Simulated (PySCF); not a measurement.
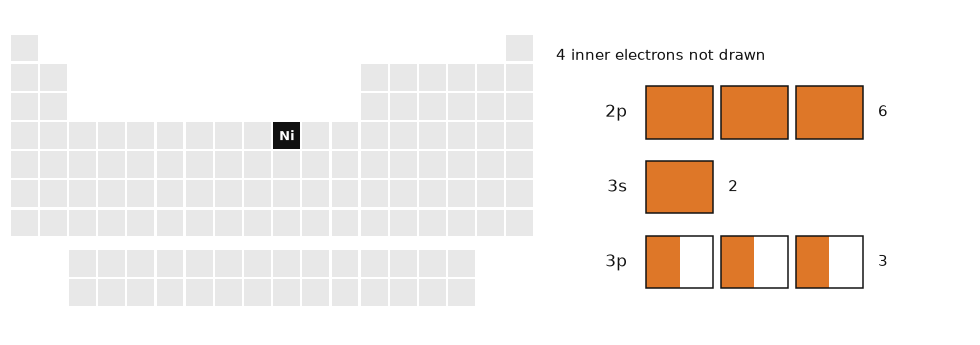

Figure 1. Left, the place of nickel in the periodic table; right, the outer shells of the nominal configuration: a box for each of the 2l + 1 orbitals, shaded by the share of the shell that is filled, with the electron count at the right.

Ni¹³⁺: atomic calculation

System: Ni¹³⁺, configuration 1s2 2s2 2p6 3s2 3p3, multiplicity 4.
Method: unrestricted PBE0, even-tempered 17s11p5d4f, non-relativistic, point nucleus (PySCF).

The program's output (extracts):
```
damping factor = 0
level_shift factor = 0
DIIS = <class 'pyscf.scf.diis.CDIIS'>
diis_start_cycle = 1
diis_space = 10
diis_damp = 0
SCF conv_tol = 1e-09
SCF conv_tol_grad = None
number electrons alpha = 9  beta = 6
XC functionals = PBE0
    C. Adamo and V. Barone.,  J. Chem. Phys. 110, 6158 (1999)
    M. Ernzerhof and G. E. Scuseria.,  J. Chem. Phys. 110, 5029 (1999)
cycle= 1 E= -1431.88525147682  delta_E= -0.00473  |g|= 0.0108  |ddm|= 0.0462
cycle= 2 E= -1431.88525286771  delta_E= -1.39e-06  |g|= 0.000859  |ddm|= 0.0013
cycle= 3 E= -1431.88525287766  delta_E= -9.96e-09  |g|= 9.46e-05  |ddm|= 6.45e-05
cycle= 4 E= -1431.8852528778  delta_E= -1.42e-10  |g|= 1.97e-06  |ddm|= 8.48e-06
converged SCF energy = -1431.8852528778  <S^2> = 3.7501084  2S+1 = 4.0000542
```

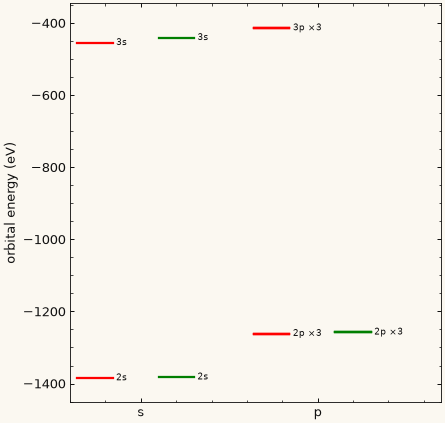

Figure 2. Orbital energies of the mean field, from the top down to −1384 eV, by angular momentum, α spin at the left of each column and β at the right; ×n counts the orbitals under one label. The highest filled orbital is 3p α at −413.5 eV, the lowest empty one p β at −394.6 eV.

Input file:
```python
from pyscf import gto, scf, dft, mp, cc
mol = gto.M(atom="Ni 0 0 0", charge=13, spin=3, symmetry="D2h",
            basis=gto.etbs([(0, 17, 0.93, 2.5), (1, 11, 1.2, 2.5), (2, 5, 6.3, 2.7), (3, 4, 9.5, 2.7)]))
mf = dft.UKS(mol, xc="PBE0")
mf.irrep_nelec = {'Ag': (3, 3), 'B1u': (2, 1), 'B2u': (2, 1), 'B3u': (2, 1)}
mf.kernel()
```

The script is an equivalent of what the driver set up; the driver started from orbitals of its own, so the log can be shorter than this script's would be, and it computed the properties (radii, ⟨L²⟩, response) afterwards. It held the occupations shell by shell, which the script's counts by irreducible representation don't always enforce.

Summary:

```tsv
quantity	value
outcome	converged
total energy	−1431.8853 hartree
kinetic energy	1431.2816 hartree
⟨S²⟩	3.750
SCF iterations	4
hardware	1 CPU thread, shared host
CPU time	1.2 s (integrals apart)
```
